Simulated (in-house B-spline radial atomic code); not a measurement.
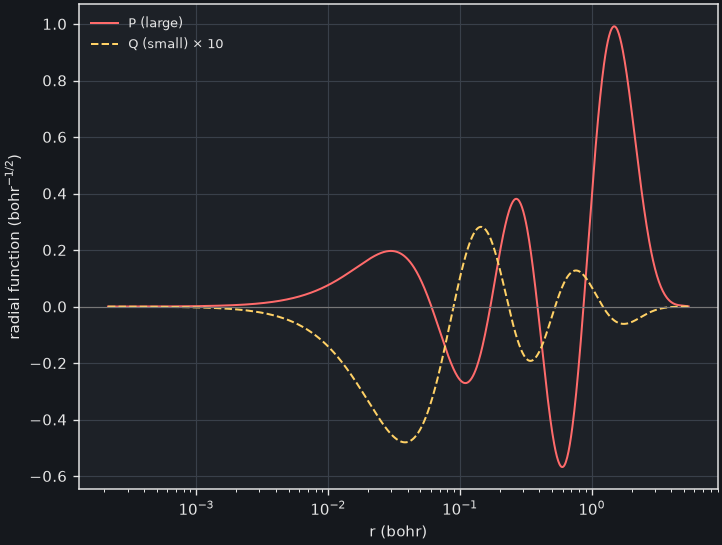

System: the Pu⁹⁺ ion, configuration [Xe] 4f14 5d10 5f3 6s2 6p2 (open shells shared over both j by 2j + 1). Level of theory: Dirac-Hartree-Fock, average of configuration, Fermi nucleus, basis-set limit. Computed with an in-house B-spline radial code.

The plot shows the large and small radial components of the 6p3/2 spinor.

Read the plot.

The spinor has κ = −2: the large component has l = 1 and 4 radial nodes (r = 0.0606, 0.170, 0.387 and 0.864 bohr), the small one has l = 2. The small component carries 0.028 % of the norm; ⟨r⟩ = 1.55 bohr and the eigenvalue is −133.3 eV.

Run time: a run of the calculation behind this took 1.3 s of wall time on one thread (processor not recorded).
